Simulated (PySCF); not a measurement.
CH5B (charge +1): geometry relaxation

CH5B, charge +1, multiplicity 2, computed with PBE0-D3(BJ)/def2-SVP geometry optimisation, gas phase (PySCF 2.14.0).

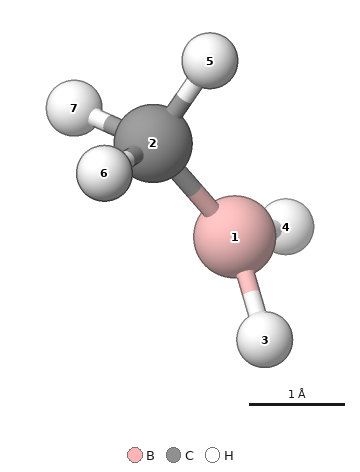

The starting structure (ball-and-stick view, seen at a tilt; atoms are numbered from 1 in the order of the input).

## Input
```
{"job": {"xc": "PBE0", "basis": "def2-SVP", "d3": "d3bj", "grid": 1, "kind": "geom"}, "charge": 1, "multiplicity": 2}
B      0.832147     0.100371     0.011641
C     -0.648782    -0.090651    -0.018797
H      1.661865    -0.747296    -0.019932
H      1.456460     1.105018     0.089554
H     -1.090846     0.190421     0.950412
H     -1.056610    -1.098760    -0.208625
H     -1.135363     0.518051    -0.798792
```

The first line tells a small driver script what to run in PySCF; the rest is the geometry in Å.

Hardware: 1 CPU thread, shared host.

Launched with:
```bash
OMP_NUM_THREADS=1 python <driver script> task.json out
```

## Output
```
step   0  E = -65.38305058  max force = 0.079433
step   1  E = -65.39512790  max force = 0.014127
step   2  E = -65.39803868  max force = 0.008039
step   3  E = -65.39866169  max force = 0.009893
step   4  E = -65.39925902  max force = 0.007085
step   5  E = -65.39948698  max force = 0.002557
step   6  E = -65.39954273  max force = 0.001058
step   7  E = -65.39955187  max force = 0.000294
optimisation converged
```

## Trajectory as extended XYZ (Å, eV, eV/Å), 8 frames, from step=0 to step=7
```
7
Properties=species:S:1:pos:R:3:forces:R:3 step=0 energy=-1779.16343
B     0.8321    0.1004    0.0116   -4.0846   0.2318  -0.1079
C    -0.6488   -0.0906   -0.0188    0.8913   0.1707   0.2174
H     1.6619   -0.7473   -0.0199    1.8546  -1.1498  -0.0257
H     1.4565    1.1050    0.0896    1.5518   1.1059   0.1122
H    -1.0909    0.1904    0.9504    0.0427   0.0070   0.5577
H    -1.0566   -1.0988   -0.2086   -0.2648  -0.6069  -0.1441
H    -1.1354    0.5181   -0.7988    0.0090   0.2412  -0.6097
7
Properties=species:S:1:pos:R:3:forces:R:3 step=1 energy=-1779.49207
B     0.7100    0.3001    0.0201    0.5065   0.4195   0.0607
C    -0.6685   -0.2080   -0.0186   -0.7264  -0.4322  -0.1677
H     1.7403   -0.5016   -0.0170    0.2125  -0.0103  -0.0085
H     1.4998    1.2925    0.1043   -0.4031  -0.5550  -0.0498
H    -1.1104    0.0187    0.9831   -0.0218   0.2482  -0.0957
H    -0.9732   -1.2686   -0.2041    0.4407   0.1890   0.0243
H    -1.1632    0.3500   -0.8589   -0.0084   0.1409   0.2366
7
Properties=species:S:1:pos:R:3:forces:R:3 step=2 energy=-1779.57128
B     0.7340    0.1078    0.0061    0.2391  -0.1048   0.0114
C    -0.7200   -0.0904   -0.0066   -0.3766  -0.0832  -0.1258
H     1.7935   -0.6964   -0.0267   -0.1610   0.4134   0.0201
H     1.6099    1.0218    0.0778    0.1652  -0.2304  -0.0186
H    -1.1295    0.2271    0.9825    0.0259  -0.0460  -0.1059
H    -1.0537   -1.1352   -0.2049    0.0274   0.1118   0.0747
H    -1.1809    0.5536   -0.7970    0.0801  -0.0609   0.1442
7
Properties=species:S:1:pos:R:3:forces:R:3 step=3 energy=-1779.58823
B     0.7201    0.0220    0.0082    0.5087  -0.1266  -0.0101
C    -0.7510   -0.0393   -0.0117    0.0555   0.0447   0.0420
H     1.8212   -0.7195   -0.0143   -0.4788   0.2842   0.0147
H     1.6926    0.8376    0.0741    0.1184   0.0497   0.0060
H    -1.1450    0.3205    0.9645    0.0217  -0.1472   0.0470
H    -1.0854   -1.0764   -0.2018   -0.2618  -0.0332   0.0150
H    -1.1796    0.6494   -0.7686    0.0364  -0.0714  -0.1146
7
Properties=species:S:1:pos:R:3:forces:R:3 step=4 energy=-1779.60448
B     0.7232    0.1123    0.0174   -0.2499  -0.2559  -0.0517
C    -0.7423   -0.1015   -0.0218    0.3643   0.2113   0.0992
H     1.8103   -0.6091   -0.0040   -0.0223   0.0801   0.0135
H     1.6636    0.9496    0.0910    0.1036   0.0818   0.0147
H    -1.1509    0.2293    0.9584   -0.0512  -0.0161   0.0253
H    -1.0515   -1.1454   -0.2013   -0.0644  -0.1055  -0.0354
H    -1.1831    0.5583   -0.7970   -0.0801   0.0042  -0.0655
7
Properties=species:S:1:pos:R:3:forces:R:3 step=5 energy=-1779.61069
B     0.7291    0.0628    0.0037   -0.0506  -0.1315   0.0035
C    -0.7403   -0.0697   -0.0095   -0.0316  -0.0142  -0.0220
H     1.8061   -0.6572   -0.0225   -0.0400   0.0628   0.0031
H     1.6847    0.8963    0.0700    0.0904   0.0596   0.0013
H    -1.1382    0.2648    0.9743    0.0138  -0.0046   0.0040
H    -1.0970   -1.1047   -0.1933    0.0097   0.0372   0.0063
H    -1.1808    0.5989   -0.7808    0.0084  -0.0094   0.0039
7
Properties=species:S:1:pos:R:3:forces:R:3 step=6 energy=-1779.61220
B     0.7288    0.0261    0.0024    0.0228  -0.0286  -0.0124
C    -0.7437   -0.0509   -0.0105   -0.0544  -0.0253  -0.0089
H     1.8007   -0.6850   -0.0200   -0.0228   0.0029   0.0048
H     1.7030    0.8521    0.0674    0.0290   0.0408   0.0019
H    -1.1257    0.2926    0.9766    0.0069  -0.0030   0.0004
H    -1.1306   -1.0744   -0.1939   -0.0022   0.0115   0.0069
H    -1.1699    0.6307   -0.7776    0.0206   0.0016   0.0073
7
Properties=species:S:1:pos:R:3:forces:R:3 step=7 energy=-1779.61245
B     0.7290    0.0171   -0.0048    0.0102  -0.0008   0.0151
C    -0.7447   -0.0484   -0.0049   -0.0143  -0.0101  -0.0126
H     1.7975   -0.6939   -0.0307   -0.0010  -0.0041  -0.0012
H     1.7055    0.8470    0.0548    0.0014   0.0090  -0.0049
H    -1.1159    0.2969    0.9856    0.0068   0.0017  -0.0015
H    -1.1433   -1.0670   -0.1877   -0.0032   0.0004   0.0010
H    -1.1662    0.6399   -0.7683    0.0000   0.0039   0.0040
```

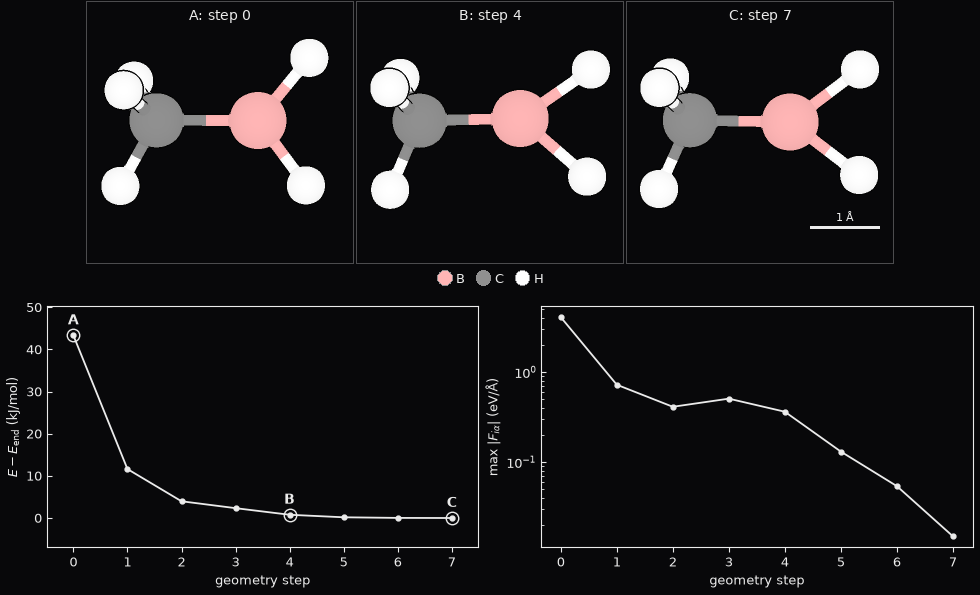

Frames of the relaxation (ball-and-stick view, seen on its broad side) above the curves, on which the letters mark them (steps are counted from 0).

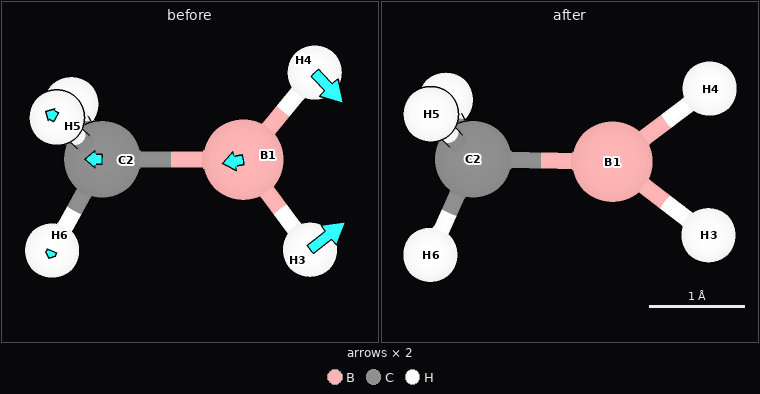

Before (left) and after (right) the relaxation, at one scale (ball-and-stick view, seen on its broad side). The teal arrows give the displacements, magnified 2 times. Over 7 geometry steps the energy falls by 43.3 kJ/mol. Largest force component: 4.1 eV/Å at the start, 0.015 eV/Å at the end. H3 moves most after the best rigid fit: 0.25 Å. By element the largest moves are H 0.25 Å, B 0.12 Å, C 0.10 Å. Among the contacts that change: B1–H3 1.187 → 1.284 Å, B1–C2 1.494 → 1.475 Å, C2–H5 1.102 → 1.113 Å. Among the angles that change: H3–B1–H4 103.8° → 74.1°, C2–B1–H3 127.0° → 143.8°, C2–B1–H4 129.2° → 142.1°. (Atoms are counted from 1 in the order of the input.)

## Results in brief

| quantity | value |
| --- | --- |
| outcome | converged |
| total energy | −65.399552 hartree |
| ⟨S²⟩ | 0.754 |
| point group | C1 |
| wall time | 6.8 s |
| peak memory | 0.31 GiB |

Hardware used: one thread of Arm Neoverse V1. The machine was shared with other jobs.
